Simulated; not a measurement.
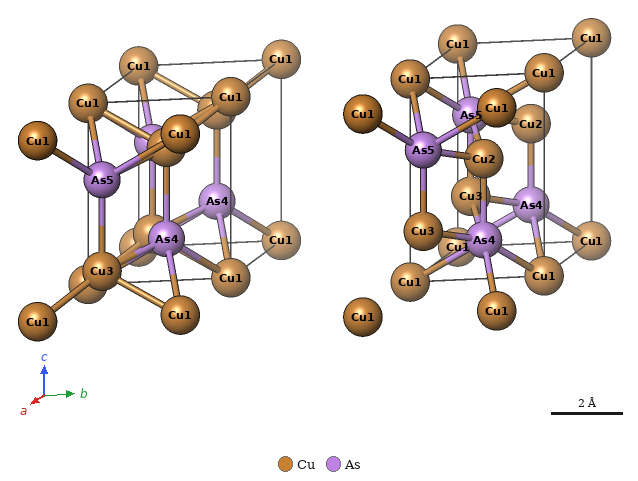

Two geometries of crystalline Cu3As2 (built on the A-type sesquioxide_164 type) (coarse preliminary run), drawn at one scale. One is the start of a relaxation, the other its converged end. Style: ball-and-stick. Shown: the cell of the calculation, repeated 2 × 1 × 1 with one cell outlined, slightly off an axis.

Computed with DFT PBE, scalar-relativistic, plane waves, PAW. Set-up: plane-wave cutoff 420 eV; k-point mesh 6 × 6 × 4; occupations gaussian; smearing width 0.1 eV; no spin polarisation; cell and atoms relaxed; force threshold 0.04 eV/Å; at most 70 steps.

Which one is relaxed?

The left one is the relaxed one. Case: A-type sesquioxide type (P-3m1, No. 164). The largest moves relative to the cell, 0.84 Å, are those of Cu2 and Cu3. Cu2 goes along +c. Largest moves by element: Cu 0.84 Å, As 0.28 Å. Cell: a = b 3.871 → 4.128 Å (+6.6 %), c 6.023 → 5.371 Å (−10.8 %). Volume +1.4 %. Among the contacts that change: Cu2–As4 3.614 → 2.660 Å, As4–As5 3.799 → 3.231 Å, Cu1–Cu2 3.093 → 2.610 Å, Cu2–As4 (another image) 2.409 → 2.711 Å. New bonds form: Cu2–As4 (3.61 → 2.66 Å), Cu3–As5 (3.61 → 2.66 Å). Among the angles between lasting bonds that change: As4–Cu2–As5 106.5° → 77.5°, As5–Cu2–As5 112.3° → 115.4°. The space group stays P-3m1 (No. 164). After 11 accepted moves (13 points after the start) the energy has fallen by 104 meV per atom. Largest force component: 0.9 eV/Å at the start, 0.033 eV/Å at the end. The pressure goes from 6.43 to 0.28 GPa. The line search rejected the trial step at point 9 of the run. At 1 point the geometry stayed and the basis and grid were re-selected for the new cell (energy shift of 0.4 meV per atom at most each time). The run took 91 s on 1 thread of Arm Neoverse V2 (shared host), peak memory 0.4 GiB.
